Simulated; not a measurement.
BH3OCl3F: several calculations on one system

### Relaxation

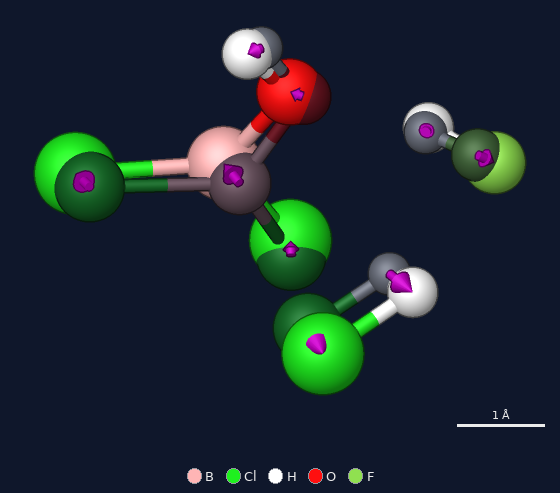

A relaxation of BH₃OCl₃F (started from a transition state, displaced along its imaginary mode). The starting structure is drawn faded, the final one solid; purple arrows show the displacements, at their true length. The two geometries are superimposed by the best rigid fit.

Style: ball-and-stick. Shown at a tilt.

All numbers below come from RKS PBE0-D4/def2-TZVP. (force threshold 0.005 eV/Å; at most 200 steps)

Question: Which element moves most?

Answer: Chlorine: up to 0.68 Å, against 0.44 Å for hydrogen.

Question: What did the optimiser do to the structure, and how much energy did it gain?

Answer: After 12 accepted moves (13 points after the start) the energy has fallen by 251.2 kJ/mol. The largest force component goes from 20 to 0.0035 eV/Å. The line search rejected the trial step at point 10 of the run, counted from 0. A Cl atom moves most after the best rigid fit: 0.68 Å. Largest moves by element: Cl 0.68 Å, H 0.44 Å, B 0.38 Å, F 0.27 Å, O 0.16 Å. Near-neighbour distances that change, for instance: B–Cl 2.494 → 3.525 Å, F–H 0.750 → 0.941 Å, Cl–H 1.136 → 1.293 Å, B–Cl 1.779 → 1.747 Å. Bond angles that change, for instance: Cl–B–Cl 119.5° → 121.6°.

### Relaxation

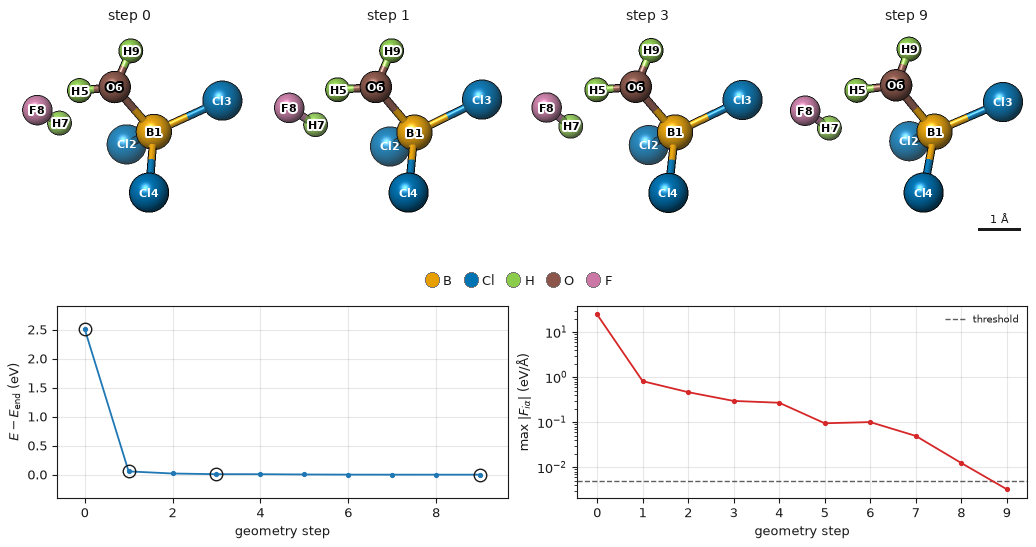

Frames of a relaxation of BH3OCl3F (started from a transition state, displaced along its imaginary mode), marked on the history of the run. Style: ball-and-stick. Shown at a tilt.

All numbers below come from RKS PBE0-D4/def2-TZVP. (force threshold 0.005 eV/Å; at most 200 steps)

What happens along the run?

Answer. The energy falls by 2.510 eV in 9 geometry steps. Largest force component: 25 eV/Å at the start, 0.0033 eV/Å at the end. F8 moves most after the best rigid fit: 0.25 Å. Largest moves by element: F 0.25 Å, H 0.24 Å, Cl 0.17 Å, O 0.11 Å, B 0.09 Å. Near-neighbour distances that change, for instance: Cl2–H7 1.819 → 2.044 Å, H7–F8 0.735 → 0.953 Å, H5–O6 0.936 → 0.995 Å, B1–Cl2 1.822 → 1.876 Å. Bond angles that change, for instance: B1–O6–H5 108.4° → 111.4°, H5–O6–H9 112.7° → 110.1°. The run took 27 s on 8 threads of Arm Neoverse V2, on a shared host. From step 0 to 1: F8 moves most (0.20 Å), energy −2.453 eV. From step 1 to 3: H7 moves most (0.11 Å), energy −0.048 eV. From step 3 to 9: H9 moves most (0.11 Å), energy −0.008 eV.

| step | E − E(0), eV | largest force component, eV/Å |
| --- | --- | --- |
| 0 | 0.0000 | 24.6609 |
| 1 | -2.4532 | 0.8172 |
| 2 | -2.4895 | 0.4660 |
| 3 | -2.5014 | 0.2977 |
| 4 | -2.5017 | 0.2714 |
| 5 | -2.5064 | 0.0952 |
| 6 | -2.5089 | 0.1010 |
| 7 | -2.5096 | 0.0499 |
| 8 | -2.5097 | 0.0125 |
| 9 | -2.5097 | 0.0033 |

### Reaction

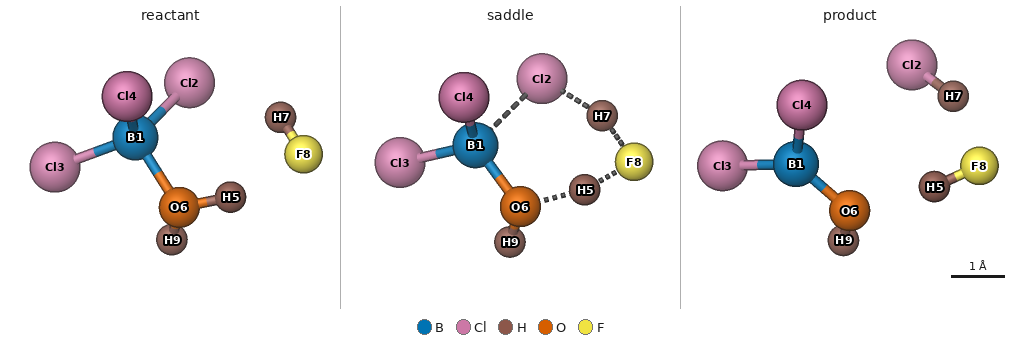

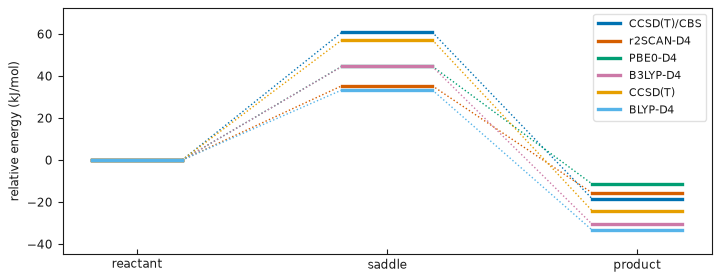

A reaction step of BH$_{3}$OCl$_{3}$F, with its energy diagram. A ball-and-stick model, seen face on. Dashed sticks mark bonds that form or break.

Stationary points at PBE0-D4/def2-TZVP, single-point energies with CCSD(T)/CBS, r2SCAN-D4, PBE0-D4, B3LYP-D4, CCSD(T), BLYP-D4 (def2-TZVPP where no basis is named). The energies are electronic, without zero-point or thermal terms, and both ends are the minima reached downhill from the saddle, with any fragments still in contact. CCSD(T)/CBS stands for a frozen-core estimate: MP2 correlation extrapolated from def2-TZVPP and def2-QZVPP, CCSD(T) minus MP2 from the smaller set.

> Describe the step and its energetics.

Counted by bonded pieces, the reactant holds BH₂Cl₃O + HF and the product holds BHCl₂O + HCl + HF. From the reactant over the saddle to the product, bonds form: Cl2–H7 (2.04 → 1.48 → 1.29 Å), H5–F8 (1.62 → 1.09 → 0.94 Å). Bonds break: B1–Cl2 (1.88 → 2.16 → 3.53 Å), H5–O6 (1.00 → 1.26 → 1.71 Å), H7–F8 (0.95 → 1.23 → 1.91 Å). The saddle has one imaginary mode, 862i cm⁻¹. With CCSD(T)/CBS the barrier is 61.0 kJ/mol from the reactant and 79.4 kJ/mol from the product, and the product lies 18.4 kJ/mol below the reactant.

```tsv
level	barrier from the reactant (kJ/mol)	barrier from the product (kJ/mol)	the product less the reactant (kJ/mol)
CCSD(T)/CBS	61.0	79.4	−18.4
r2SCAN-D4	35.4	51.1	−15.6
PBE0-D4	44.7	56.1	−11.4
B3LYP-D4	44.6	75.2	−30.6
CCSD(T)	57.3	81.4	−24.1
BLYP-D4	33.4	66.8	−33.3
```

Against CCSD(T)/CBS, CCSD(T) comes closest on the barrier from the reactant (−3.7 kJ/mol) and BLYP-D4 misses most (−27.5 kJ/mol).
